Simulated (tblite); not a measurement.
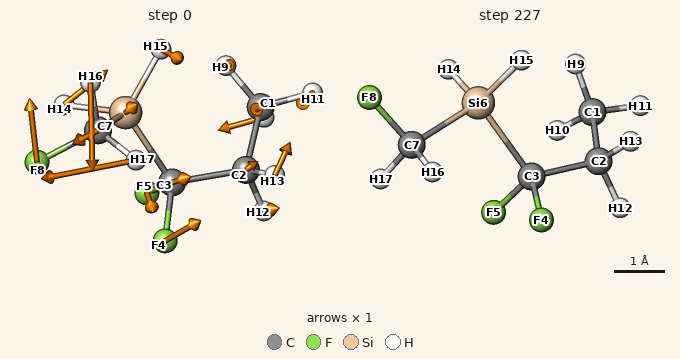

The structure of C$_{4}$H$_{9}$F$_{3}$Si before (left) and after (right) a relaxation, at one scale. The orange arrows give the displacements, at their true length.

A ball-and-stick model, seen from a free direction.

The calculation used GFN2-xTB geometry optimisation, gas phase (tblite 0.8.0). 

Summarise the run.

H17 moves most after the best rigid fit: 2.44 Å. By element the largest moves are H 2.44 Å, F 1.34 Å, C 0.70 Å, Si 0.46 Å. Among the contacts that change: C3–Si6 1.847 → 1.942 Å, C1–H10 1.135 → 1.087 Å, Si6–C7 1.875 → 1.913 Å, C1–H11 1.121 → 1.087 Å. Bond angles that change, for instance: C3–Si6–C7 112.5° → 103.7°, C3–Si6–H15 115.2° → 107.8°, C3–C2–H13 114.4° → 107.5°. Among other motions, groups turn about Si6–C7 by about 90°, C3–Si6 by about 60°, C1–C2 by about 35°. The energy falls by 18.1 kcal/mol in 227 geometry steps. Cost: 2.5 s on 1 thread of Arm Neoverse N1, on a shared host.
